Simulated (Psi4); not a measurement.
**Run report: CH7BSi2, property calculation**

The run: property calculation of CH7BSi2. Method and program: CAM-B3LYP/6-311+G**, RKS (Psi4 1.11).

The geometry comes from this level: PBE0-D4/def2-TZVP.

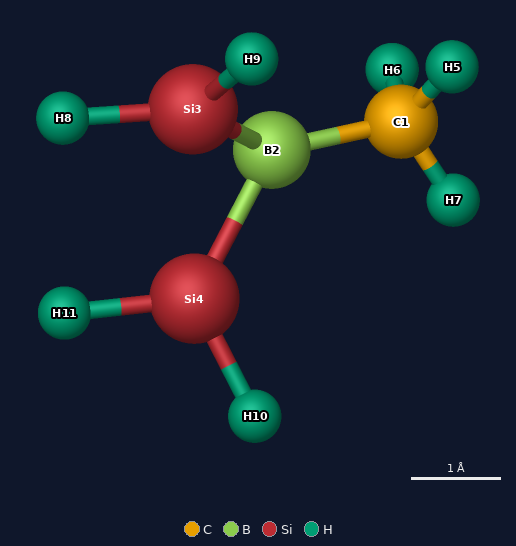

Fig. 1: The structure as given in the input (ball-and-stick view, seen at a tilt; atoms are numbered from 1 in the order of the input). Bond lengths as drawn: B–C 1.57 Å, B–Si 1.91 Å, C–H 1.09 to 1.10 Å and H–Si 1.48 to 1.49 Å.

## Input (job.py)
```python
import psi4

psi4.set_memory('1600 MB')
psi4.set_num_threads(1)
psi4.core.set_output_file('run.log', False)

m = psi4.geometry("""
0 1
C     -0.49869872     3.38922380     0.18802775
B     -0.85151059     0.45920345    -0.03136945
Si     0.03552685    -2.17053943     2.26653751
Si     0.39740940    -1.85741181    -2.49217081
H      0.31293865     4.00962089     1.98194476
H     -2.40240882     4.21238850     0.09656500
H      0.56880756     4.22920707    -1.36627199
H     -0.90555676    -4.80236100     2.09192682
H      1.65710084    -1.84323886     4.54271263
H      2.34137067    -1.25251048    -4.43443132
H     -0.53139099    -4.48091859    -2.80473151
units bohr
symmetry c1
""")

psi4.set_options({
    'basis': '6-311+G**',
    'puream': True,
    'scf_type': 'pk',
    'dft_radial_points': 50,
    'dft_spherical_points': 194,
})

result, w = psi4.energy("CAM-B3LYP", return_wfn=True)
psi4.oeprop(w, "DIPOLE", "QUADRUPOLE", "MULLIKEN_CHARGES", "LOWDIN_CHARGES", title="CAM-B3LYP")
print(f'CAM-B3LYP energy: {result:.10f} Eh')
```

Command:
```bash
python job.py
```

## What the program printed
```
=> Loading Basis Set <=

    Name: 6-311+G**
    Role: ORBITAL
    Keyword: BASIS

         ---------------------------------------------------------
                                   SCF
                              RKS Reference
                        1 Threads,   1525 MiB Core
         ---------------------------------------------------------

  ==> Geometry <==

    Molecular point group: c1
    Full point group: C1

    Geometry (in Bohr), charge = 0, multiplicity = 1:

       Center              X                  Y                   Z               Mass
    ------------   -----------------  -----------------  -----------------  -----------------
         C           -0.473149476177     4.166861021464     0.237935852542    12.000000000000
         B           -0.825961346177     1.236840671464     0.018538652542    11.009305360000
         SI           0.061076093823    -1.392902208536     2.316445612542    27.976926534650
         SI           0.422958643823    -1.079774588536    -2.442262707458    27.976926534650
         H            0.338487893823     4.787258111464     2.031852862542     1.007825032230
         H           -2.376859576177     4.990025721464     0.146473102542     1.007825032230
         H            0.594356803823     5.006844291464    -1.316363887458     1.007825032230
         H           -0.880007516177    -4.024723778536     2.141834922542     1.007825032230
         H            1.682650083823    -1.065601638536     4.592620732542     1.007825032230
         H            2.366919913823    -0.474873258536    -4.384523217458     1.007825032230
         H           -0.505841746177    -3.703281368536    -2.754823407458     1.007825032230

  Running in c1 symmetry.

  Rotational constants: A =      0.15060  B =      0.13507  C =      0.07490 [cm^-1]
  Rotational constants: A =   4514.79227  B =   4049.42367  C =   2245.37837 [MHz]
  Nuclear repulsion =  181.476428613285663

  Charge       = 0
  Multiplicity = 1
  Electrons    = 46
  Nalpha       = 23
  Nbeta        = 23

  ==> Algorithm <==

  SCF Algorithm Type is PK.
  DIIS enabled.
  MOM disabled.
  Fractional occupation disabled.
  Guess Type is SAD.
  Energy threshold   = 1.00e-06
  Density threshold  = 1.00e-06
  Integral threshold = 1.00e-12

  ==> Primary Basis <==

  Basis Set: 6-311+G**
    Blend: 6-311+G**
    Number of shells: 76
    Number of basis functions: 146
    Number of Cartesian functions: 150
    Spherical Harmonics?: true
    Max angular momentum: 2

  ==> DFT Potential <==

   => LibXC <=

    Version 7.1.2

   => Composite Functional: CAM-B3LYP <=

    CAM-B3LYP Hyb-GGA Exchange-Correlation Functional

    Deriv               =              1
    GGA                 =           TRUE
    Meta                =          FALSE

    Exchange Hybrid     =           TRUE
    MP2 Hybrid          =          FALSE

   => Exchange Functionals <=

    0.3500         Becke 88 [omega = 0.3300]
    0.4600   Short-range recipe for B88 functional - erf [omega = 0.3300]

   => Exact (HF) Exchange <=

    0.4600            HF,LR [omega = 0.3300]
    0.1900               HF

   => Correlation Functionals <=

    0.1900   Vosko, Wilk & Nusair (VWN5)
    0.8100   Lee, Yang & Parr

   => LibXC Density Thresholds  <==

    XC_HYB_GGA_XC_CAM_B3LYP:  1.00E-14

   => Molecular Quadrature <=

    Radial Scheme          =       TREUTLER
    Pruning Scheme         =           NONE
    Nuclear Scheme         =       TREUTLER

    Blocking Scheme        =         OCTREE
    BS radius alpha        =              1
    Pruning alpha          =              1
    Radial Points          =             50
    Spherical Points       =            194
    Total Points           =         103664
    Total Blocks           =            877
    Max Points             =            255
    Max Functions          =            141
    Weights Tolerance      =       1.00E-15

  ==> Integral Setup <==

  Using integral reordering PK algorithm.
  Sizing the integral batches needed.
  Building batch lookup table.
   Calculation information:
      Number of atoms:                  11
      Number of AO shells:              76
      Number of primitives:            130
      Number of atomic orbitals:       150
      Number of basis functions:       146

      Integral cutoff                 1.00e-12
      Number of threads:                 1

	Batch   1 pq = [       0,   10731] index = [             0,57582546] size =     57582546
  Task number: 2
  Buffer size: 30375000
  Buffer per thread: 2
  We computed 3618240 shell quartets total.
  Whereas there are 4282201 unique shell quartets.

  Computing range-separated integrals for PK
  wK Task number: 1
  wK Buffer size: 60750000
  wK Buffer per thread: 1
  We computed 3543691 wK shell quartets total.
  Whereas there are 4282201 wK unique shell quartets.

  ==> DiskJK: Disk-Based J/K Matrices <==

    J tasked:                  Yes
    K tasked:                  Yes
    wK tasked:                 Yes
    Omega:               3.300E-01
    Memory [MiB]:             1029
    Schwarz Cutoff:          1E-12

  Cached 33.4% of DFT collocation blocks in 0.115 [GiB].

  Minimum eigenvalue in the overlap matrix is 1.0947404885E-04.
  Reciprocal condition number of the overlap matrix is 1.1667671958E-05.
    Using symmetric orthogonalization.

  ==> Pre-Iterations <==

  SCF Guess: Superposition of Atomic Densities via on-the-fly atomic UHF (no occupation information).

   -------------------------
    Irrep   Nso     Nmo
   -------------------------
     A        146     146
   -------------------------
    Total     146     146
   -------------------------

  ==> Iterations <==

                        Total Energy        Delta E     RMS |[F,P]|

   @RKS iter SAD:  -645.40433423223647   -6.45404e+02   0.00000e+00
   @RKS iter   1:  -645.67173554515352   -2.67401e-01   5.98087e-03 DIIS/ADIIS
   @RKS iter   2:  -645.55639436998956    1.15341e-01   6.04481e-03 DIIS/ADIIS
   @RKS iter   3:  -646.05816827829199   -5.01774e-01   7.03796e-04 DIIS/ADIIS
   @RKS iter   4:  -646.06373166519643   -5.56339e-03   2.67376e-04 DIIS/ADIIS
   @RKS iter   5:  -646.06455638426235   -8.24719e-04   4.79909e-05 DIIS
   @RKS iter   6:  -646.06460119768144   -4.48134e-05   2.12441e-05 DIIS
   @RKS iter   7:  -646.06461255610020   -1.13584e-05   5.71107e-06 DIIS
   @RKS iter   8:  -646.06461418417121   -1.62807e-06   1.63289e-06 DIIS
   @RKS iter   9:  -646.06461432580704   -1.41636e-07   5.30014e-07 DIIS
  Energy and wave function converged.

  ==> Post-Iterations <==

   Electrons on quadrature grid:
      Ntotal   =   45.9997993559 ; deviation = -2.006e-04

    Orbital Energies [Eh]
    ---------------------

    Doubly Occupied:

       1A    -66.169016     2A    -66.169002     3A    -10.222354
       4A     -6.815441     5A     -5.347424     6A     -5.347408
       7A     -3.708259     8A     -3.708106     9A     -3.704967
      10A     -3.704905    11A     -3.703274    12A     -3.703207
      13A     -0.782160    14A     -0.670559    15A     -0.572081
      16A     -0.503233    17A     -0.472298    18A     -0.468688
      19A     -0.444564    20A     -0.401872    21A     -0.401312
      22A     -0.312199    23A     -0.277837

    Virtual:

      24A     -0.015671    25A     -0.010353    26A      0.017330
      27A      0.033648    28A      0.047005    29A      0.052776
      30A      0.061360    31A      0.068311    32A      0.068985
      33A      0.070700    34A      0.081766    35A      0.089919
      36A      0.102053    37A      0.106539    38A      0.118525
      39A      0.120245    40A      0.129453    41A      0.131325
      42A      0.139606    43A      0.144461    44A      0.159377
      45A      0.177338    46A      0.186401    47A      0.189228
      48A      0.226853    49A      0.252092    50A      0.290436
      51A      0.302005    52A      0.311919    53A      0.324566
      54A      0.339266    55A      0.350410    56A      0.356438
      57A      0.365748    58A      0.409358    59A      0.441735
      60A      0.448613    61A      0.477068    62A      0.485486
      63A      0.489219    64A      0.496338    65A      0.505883
      66A      0.541307    67A      0.557270    68A      0.561235
      69A      0.580639    70A      0.608155    71A      0.669448
      72A      0.680996    73A      0.681080    74A      0.697693
      75A      0.710428    76A      0.787080    77A      0.806318
      78A      0.818723    79A      0.835003    80A      0.881821
      81A      0.921054    82A      0.930537    83A      0.955308
      84A      1.033285    85A      1.039411    86A      1.095580
      87A      1.225411    88A      1.257959    89A      1.292453
      90A      1.306164    91A      1.307069    92A      1.319173
      93A      1.373579    94A      1.385813    95A      1.394381
      96A      1.464258    97A      1.480579    98A      1.506064
      99A      1.517642   100A      1.536184   101A      1.542431
     102A      1.552518   103A      1.597820   104A      1.599743
     105A      1.678653   106A      1.684875   107A      1.720788
     108A      1.738130   109A      1.820975   110A      1.884827
     111A      1.969496   112A      1.976764   113A      2.000802
     114A      2.026297   115A      2.160786   116A      2.187341
     117A      2.230222   118A      2.265630   119A      2.340672
     120A      2.354014   121A      2.487093   122A      2.522658
     123A      2.624469   124A      2.632791   125A      2.648677
     126A      2.674547   127A      2.682743   128A      2.704237
     129A      2.725094   130A      2.736787   131A      2.998924
     132A      3.679598   133A      3.861625   134A      3.888064
     135A      5.638185   136A      5.704315   137A     11.386103
     138A     11.389435   139A     11.516818   140A     11.520839
     141A     11.537104   142A     11.621318   143A     14.451296
     144A     24.040635   145A    141.030337   146A    141.100998

    Final Occupation by Irrep:
              A
    DOCC [    23 ]
    NA   [    23 ]
    NB   [    23 ]

  @RKS Final Energy:  -646.06461432580704

   => Energetics <=

    Nuclear Repulsion Energy =            181.4764286132856625
    One-Electron Energy =               -1252.0835528543025248
    Two-Electron Energy =                 464.8940618694516616
    DFT Exchange-Correlation Energy =     -40.3515519542418275
    Empirical Dispersion Energy =           0.0000000000000000
    VV10 Nonlocal Energy =                  0.0000000000000000
    Total Energy =                       -646.0646143258070424

Computation Completed

Properties will be evaluated at   0.000000,   0.000000,   0.000000 [a0]

Properties computed using the SCF density matrix

 Multipole Moments:

 ------------------------------------------------------------------------------------
     Multipole            Electronic (a.u.)      Nuclear  (a.u.)        Total (a.u.)
 ------------------------------------------------------------------------------------

 L = 1.  Multiply by 2.5417464519 to convert [e a0] to [Debye]
 Dipole X            :         -0.9787339            1.0274886            0.0487547
 Dipole Y            :         -2.0488204            2.0835424            0.0347220
 Dipole Z            :         -0.2103825            0.2159402            0.0055577
 Magnitude           :                                                    0.0601126

 ------------------------------------------------------------------------------------

	total time  =         22 seconds =       0.37 minutes

Properties will be evaluated at   0.000000,   0.000000,   0.000000 [a0]

Properties computed using the CAM-B3LYP density matrix

 Multipole Moments:

 ------------------------------------------------------------------------------------
     Multipole            Electronic (a.u.)      Nuclear  (a.u.)        Total (a.u.)
 ------------------------------------------------------------------------------------

 L = 1.  Multiply by 2.5417464519 to convert [e a0] to [Debye]
 Dipole X            :         -0.9787339            1.0274886            0.0487547
 Dipole Y            :         -2.0488204            2.0835424            0.0347220
 Dipole Z            :         -0.2103825            0.2159402            0.0055577
 Magnitude           :                                                    0.0601126

 L = 2.  Multiply by 1.3450342976 to convert [e a0^2] to [Debye ang]
 Quadrupole XX       :        -55.2167009           22.8922293          -32.3244716
 Quadrupole XY       :         29.1259414          -29.2882936           -0.1623522
 Quadrupole XZ       :         16.6958582          -16.8171359           -0.1212777
 Quadrupole YY       :       -291.1423435          259.4709075          -31.6714359
 Quadrupole YZ       :         -0.5131367            0.4473351           -0.0658015
 Quadrupole ZZ       :       -248.2119981          217.3447551          -30.8672430
 Traceless XX        :        142.9736466         -143.6770680           -0.7034214
 Traceless YY        :        -92.9519960           92.9016102           -0.0503858
 Traceless ZZ        :        -50.0216506           50.7754578            0.7538072

 ------------------------------------------------------------------------------------
  Mulliken Charges: (a.u.)
   Center  Symbol    Alpha    Beta     Spin     Total
       1     C     3.22561  3.22561  0.00000 -0.45122
       2     B     2.67081  2.67081  0.00000 -0.34163
       3    SI     6.81172  6.81172  0.00000  0.37655
       4    SI     6.81171  6.81171  0.00000  0.37657
       5     H     0.43255  0.43255  0.00000  0.13490
       6     H     0.42718  0.42718  0.00000  0.14565
       7     H     0.43255  0.43255  0.00000  0.13489
       8     H     0.54340  0.54340  0.00000 -0.08679
       9     H     0.55054  0.55054  0.00000 -0.10108
      10     H     0.55054  0.55054  0.00000 -0.10108
      11     H     0.54338  0.54338  0.00000 -0.08676

   Total alpha = 23.00000, Total beta = 23.00000, Total charge = -0.00000

  Lowdin Charges: (a.u.)
   Center  Symbol    Alpha    Beta     Spin     Total
       1     C     3.11022  3.11022  0.00000 -0.22045
       2     B     2.78225  2.78225  0.00000 -0.56450
       3    SI     6.79245  6.79245  0.00000  0.41509
       4    SI     6.79243  6.79243  0.00000  0.41514
       5     H     0.46781  0.46781  0.00000  0.06437
       6     H     0.45841  0.45841  0.00000  0.08318
       7     H     0.46783  0.46783  0.00000  0.06435
       8     H     0.52838  0.52838  0.00000 -0.05677
       9     H     0.53592  0.53592  0.00000 -0.07184
      10     H     0.53592  0.53592  0.00000 -0.07184
      11     H     0.52837  0.52837  0.00000 -0.05674

  Total alpha = 23.00000, Total beta = 23.00000, Total charge =  0.00000
```

## Standard output
```
CAM-B3LYP energy: -646.0646143258 Eh
```

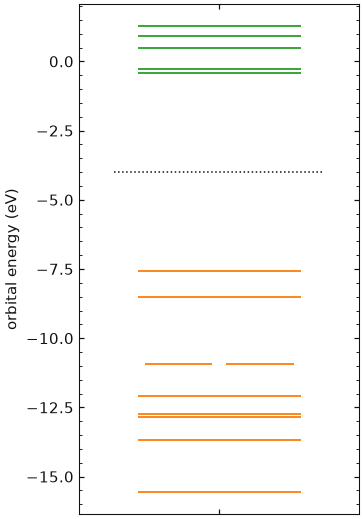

Fig. 2: Orbital energies near the frontier; the dotted line parts filled from empty levels, and levels within 0.02 eV of each other stand side by side. Highest filled −7.56 eV, lowest empty −0.43 eV, 7.13 eV apart.

## Key numbers

- outcome: converged
- total energy: −646.064614 hartree
- basis functions: 146
- HOMO: −7.56 eV
- LUMO: −0.43 eV
- dipole moment: 0.15 D
- hardware: 1 thread of Intel Xeon (Granite Rapids), 12 GiB of memory available, shared host
- wall time: 23 s
- peak memory: 1.1 GiB
